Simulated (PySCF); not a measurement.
# C₅H₁₅BN₂Si: what the fields show

The calculation's input:

```
{"job": {"kind": "nmr", "xc": "PBE0", "basis": "pcSseg-1"}, "charge": 0, "multiplicity": 1}
C      2.948230    -0.776600     0.048503
C      2.752105     0.731188    -0.008389
C      1.375250     1.152527     0.491314
Si    -0.037924     0.514032    -0.600349
N     -1.487922     1.455033    -0.302201
B     -2.727043     0.905623     0.022191
C     -2.890051    -0.675691     0.111220
C     -1.836418    -1.469193    -0.666622
N     -0.471573    -1.124057    -0.309725
H      2.207883    -1.274148    -0.572014
H      3.941169    -1.048536    -0.303467
H      2.839670    -1.134049     1.070593
H      3.524651     1.215499     0.596616
H      2.879574     1.072160    -1.037528
H      1.335037     2.242094     0.509974
H      1.257731     0.822024     1.524515
H      0.271897     0.639285    -2.036351
H     -1.416005     2.458958    -0.360900
H     -3.637229     1.613567     0.255237
H     -3.878597    -0.985613    -0.234915
H     -2.839770    -0.968303     1.165781
H     -1.948472    -1.253584    -1.731824
H     -1.974474    -2.546014    -0.522644
H     -0.199454    -1.546436     0.565473
```

Command:

```sh
OMP_NUM_THREADS=1 python probes_run.py task.json out
```

Geometry: GFN2-xTB.

All numbers below come from PBE0/pcSseg-1, SCF density, gas phase, non-relativistic in PySCF.

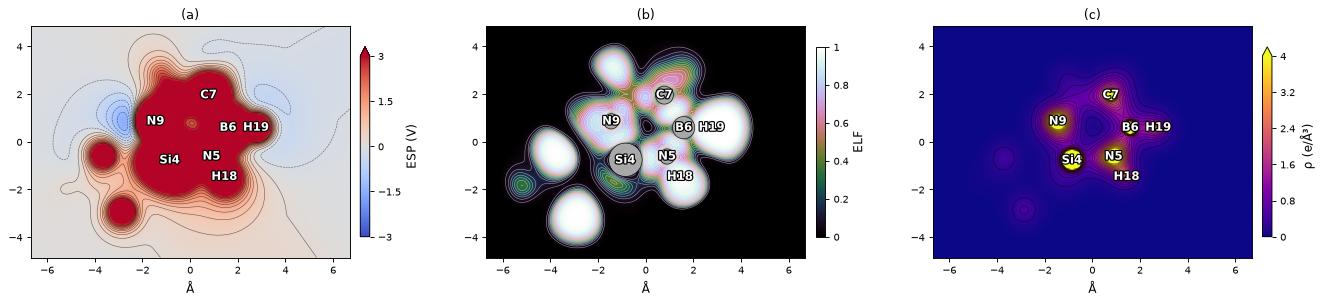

Figure 1. (a) molecular electrostatic potential; (b) electron localisation function; (c) electron density on the plane of atoms N5, Si4 and N9. Grey discs cover the atomic cores in the ELF map.

What does the map show?

Atoms in the plane: Si, N, B, C and H. B–N (1.39 Å): the density is about 1.9 e/Å³ at the midpoint; the ELF peaks at about 0.90 between the atoms: a polar covalent bond. C–B (1.59 Å): the density is about 1.4 e/Å³ at the midpoint; the ELF peaks at about 1 between the atoms (localised, covalent bonding). Si–N (1.72 Å): ρ at the midpoint is about 1.1 e/Å³; the ELF peaks at about 0.90 between the atoms: a polar covalent bond. N–H (1.01 Å): ρ at the midpoint is about 2.8 e/Å³; the ELF climbs to about 1 towards the hydrogen, as it does in any bond to H (a covalent bond by its length). The ELF also peaks beside N9, away from the bonds: lone-pair regions. In this plane, outside the dense part of the molecule, the potential is most negative (−1.5 V) near N9.

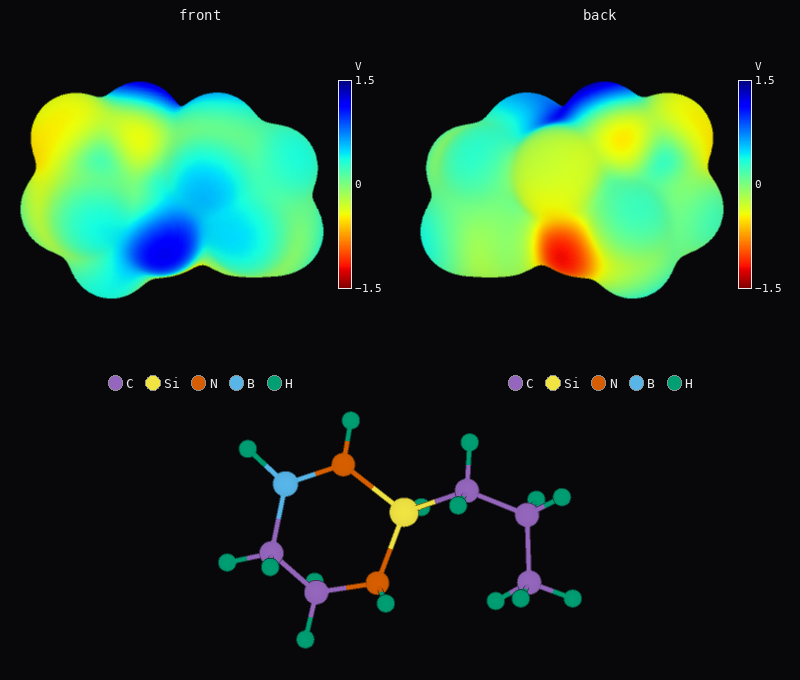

Figure 2. The electrostatic potential painted on the density surface at 0.001 e/bohr³, seen from the front and from behind; the colour scale runs from red (negative) to blue (positive). The bare structure is drawn below in the same view.

Where is the surface potential most negative and most positive?

The most negative region (about −1.1 V, or −25 kcal/mol for a unit charge) lies over N9, the most positive (about +1.3 V, or +30 kcal/mol for a unit charge) over H18. N9 is a likely acceptor of a hydrogen bond.

How polar is the molecule by this calculation?

Its dipole moment is 1.37 D.

Run time: the PBE0/pcSseg-1 NMR shielding run behind this (24 atoms in its input) took 2 min on one thread of Arm Neoverse N1, with a peak memory of 1.1 GiB. The host was shared with other jobs.
